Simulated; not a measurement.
# BPd3C (built on the sites of a database entry of AlPt3C): a soft mode frozen in, part 3 of 3

Which phase does BPd3C (built on the sites of a database entry of AlPt3C) fall into along its unstable mode, and how much energy does it gain?

DFT PBEsol, scalar-relativistic, plane waves, PAW.

So far. Step 5 (Energy along the mode, all amplitudes (two of the runs …): The lowest of the steps tried is the last one, at 0.6 Å, 124 meV/atom below the parent; the bottom of the well need not coincide with a step. Step 7 (The new phase in its own primitive cell): The largest force component left is 0.92 meV/Å and the pressure is -0.001 GPa, within the tolerances set. The cell now holds 13.90 Å³/atom. The relaxed cell has a = 3.992, c = 4.360 Å (conventional setting).

The structure was built from a prototype and need not be the compound's stable phase.

## Step 8: Modes of the new phase

A relaxed structure may still be a saddle point, so its zone-centre modes are computed. No field response is asked, since the mesh shows no gap.

input.yaml reads:

```yaml
crystal:
  lattice:
    - [3.9916958142, 0.0, 0.0]
    - [0.0, 3.9916958142, 0.0]
    - [0.0, 0.0, 4.3603882057]
  atoms:
    - { symbol: B, position: [0.0, 0.0, 0.7468995718] }
    - { symbol: Pd, position: [0.0, 0.5, 0.5679704539] }
    - { symbol: Pd, position: [0.5, 0.5, 0.0099636453] }
    - { symbol: Pd, position: [0.5, 0.0, 0.5679704539] }
    - { symbol: C, position: [0.5, 0.5, 0.4465663675] }
kpoints:
  mp_grid: { grid: [8, 8, 8] }
hamiltonian:
  xc: pbesol
scf:
  occupations: { method: methfessel_paxton, width: 0.15 }
output:
  eigenvalues: true
phonons:
  method: dfpt
```

Run with:

```
$ dft run input.yaml --threads 8 --pin off --max-ram 14336MiB --backend cpu --events-out ev --progress --plain --runs-dir out
```

Numbers of over 12 decimals in the logs are rounded to 6 here.

Log:

```text
zone centre: on kpoints.mp_grid the ground state, and the responses unless they are solved on pairs of k-points, stand on 125 of the mesh's 512 k-points, reduced under 4 symmetry operations, with k and −k counted as one. Each operation leaves every solved displacement unchanged or reverses it
[...]
Crystal: 5 atoms, lattice volume = 69.477 Å³
Basis set: ecut = 420 eV, 1351 PW (Γ), exchange–correlation on 54×54×60 points (8 copies of the dense FFT grid, shifted against one another)
Bands: 37, of which v1, the nominal top of the filled ones, is band 31 counted from 1 (30 counted from 0)
Symmetry: 8 space group operations
k-points: 125 of 512 (irreducible under 4 space group operations, time reversal used)
[...]
SCF iter   1: F=—  HF=-21116.253715 eV  |F-HF|=—  |Δ(HF+E_count)|=         —  Δρ=1.06e-2  dr2=8.55e-2  ethr=1.77e-3  ⟨swp⟩=5.7  Hψ=17716  notcnv=0
[...]
SCF iter  10: F=-21116.230852 eV  HF=-21116.230852 eV  |F-HF|=7.28e-12  |Δ(HF+E_count)|=  2.18e-11  S|Δr|=    0.00e0  Δρ=6.11e-8  dr2=2.36e-12  ethr=1.00e-12  ⟨swp⟩=9.8  Hψ=21139  notcnv=0
SCF 1 converged in 10 iterations: F = -21116.230852 eV  dr2 = 2.36e-12
[...]
DFPT response loops at Γ: preconditioner auto → Kerker (q_TF=auto, 2.670 Å⁻¹) (partly filled bands, converged f_vac=0.035); β = 1.00, the filter's whole step (`scf.mixing.beta` (0.50) is not read by the response loops under this deck's `scf.mixing.preconditioner`; to damp them name `kerker` or `kerker_dos`, under which they read `scf.mixing.beta`, and type it under 1.00, their step now; both keys bind the ground state too); Broyden in place of MSR1
SCF converged after 10 iterations
[...]
Free energy (F): -21116.230852 eV
[...]
Internal energy: -21116.233339 eV  (E = F + TS)
E sigma→0 (E₀):  -21116.231474 eV
Entropy (-TS):   0.002487 eV (0.497 meV/atom)
Fermi energy:    14.710781 eV
[...]
--- Band table (eV; the first three rows and the last of 125) ---
  k-point 0: bands = [... 27 lower, 13.0888, 13.0904, 13.2657, 13.2657, 15.5501, 17.0438, 17.0438, 18.7348, ... 2 higher]
  k-point 1: bands = [... 27 lower, 12.8768, 13.0024, 13.6023, 13.6023, 15.8191, 17.0938, 17.0938, 18.3622, ... 2 higher]
  k-point 2: bands = [... 27 lower, 12.7597, 12.8770, 14.1611, 14.1611, 16.2281, 17.2123, 17.2123, 18.0799, ... 2 higher]
  k-point 124: bands = [... 27 lower, 12.7345, 13.2050, 14.3302, 14.3302, 15.1469, 15.1469, 15.7887, 15.8819, ... 2 higher]
--- Phonons (Γ-DFPT): 9 representative perturbations + reference, on 125 of 512 k-points (Σ response iterations 30) ---
  k mesh reduced under 4 symmetry operations, with k and −k counted as one. Each operation leaves every solved displacement unchanged or reverses it
  ASR residual: 6.648e-5 → 0.000e0 eV/Å²; symmetrization residual: 3.802e-6 eV/Å²
  ASR residual per site (eV/Å²): 9.83e-6 6.65e-5 1.81e-5 6.65e-5 1.78e-5
[...]
non-analytic LO–TO correction: not included (Born effective charges unavailable; polar crystals: no LO–TO splitting at Γ)
```

Run time: 42 s. Hardware: 8 threads of Arm Neoverse V2, shared host; peak memory 1.2 GiB.

This step gave:

| Quantity | Value |
| --- | --- |
| sum-rule residual before enforcement | 6.65e-5 eV/Å² |
| point group | 4mm |
| highest optical mode at the zone centre (no LO-TO term) | 600.7 cm⁻¹ |
| lowest optical zone-centre mode | 28.84 cm⁻¹ |

Patterns of degenerate modes are one choice out of their space. Modes at Γ, with each element's share of the kinetic energy:

```
mode  frequency (cm⁻¹)  symmetry  B %  Pd %  C %
   1               0.0  acoustic    3    93    4
   2               0.0  acoustic    3    93    4
   3               0.0  acoustic    3    93    4
   4              28.8         E    7    93    0
   5              28.8         E    7    93    0
   6             114.6        B1    0   100    0
   7             166.4         E    0    94    6
   8             166.4         E    0    94    6
   9             181.5        A1    2    95    3
  10             353.0         E   82    12    6
  11             353.0         E   82    12    6
  12             354.8        A1   93     6    1
  13             519.0         E    7     8   84
  14             519.0         E    7     8   84
  15             600.7        A1    2     6   92
```

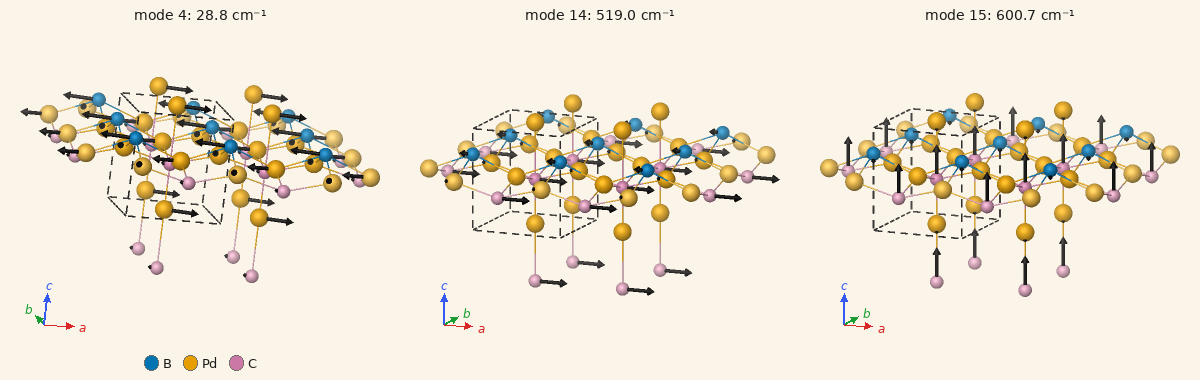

Displacement patterns of modes 4, 14 and 15 at Γ; arrows are exaggerated. 2×2×1 cells are drawn. Some periodic images of atoms are drawn too.

Before it was imposed, the acoustic sum rule was missed by 6.6e-5 eV/Å². Small misses are needed for a sound result but don't prove that mesh and cutoff are converged. The lowest optical mode is real, 28.8 cm⁻¹.

## Step 9: What came out

```json
{"unstable mode of the parent": "q = (0, 0, 0), 295i cm⁻¹", "depth at the lowest point sampled": "124 meV/atom", "largest atomic shift at that point": "0.6 Å", "space group reached (within 0.01 Å)": "P4mm", "energy gained over the parent (first relaxation, on the mesh of the frozen mode)": "298 meV/atom", "volume per atom, phase reached": "13.9 Å³", "lowest optical zone-centre mode, phase reached": "28.8 cm⁻¹", "highest optical mode at the zone centre (no LO-TO term), phase reached": "601 cm⁻¹"}
```

**Reading.** Along this mode the structure falls into P4mm, 298 meV/atom below the parent. At the parent's cell the well is 123.7 meV/atom deep on the steps tried, with its lowest point at a shift of 0.6 Å. That is the last step tried, so the steps alone don't bracket the bottom of the well. Relaxing atoms and cell changes the gain by +174.73 meV/atom against the lowest step (energies at zero smearing). The new phase has no imaginary mode at the zone centre of its cell; other wavevectors were not checked. Of the 6 patterns followed to their end from this parent, this one ends 195 meV/atom above the lowest, Amm2. Each path keeps the symmetry of its pattern, so a lower phase may lie along a pattern not tried. The q mesh stands for a supercell only 8.0 Å across, so branches between the solved wavevectors are rough. With no gap, or one that is small against the smearing, the frequencies hang on the k mesh and the smearing, most of all near Kohn anomalies. The phonon runs are without spin polarisation, although the cell has an odd electron count. A phonon run warned that its eigensolver left some bands unconverged in a pass. The starting cell was built on a prototype and not taken from a measurement, so the phase need not exist.

[Logs are printed without paths, hosts, clocks, repeated set-up lines and the standing remarks that a program may print on its own settings, such as how far it seeks lower states.]

[Hosts, paths, dates, database ids (printed as entryN), source tags and the programs' standing remarks are cut or masked in the printed files.]
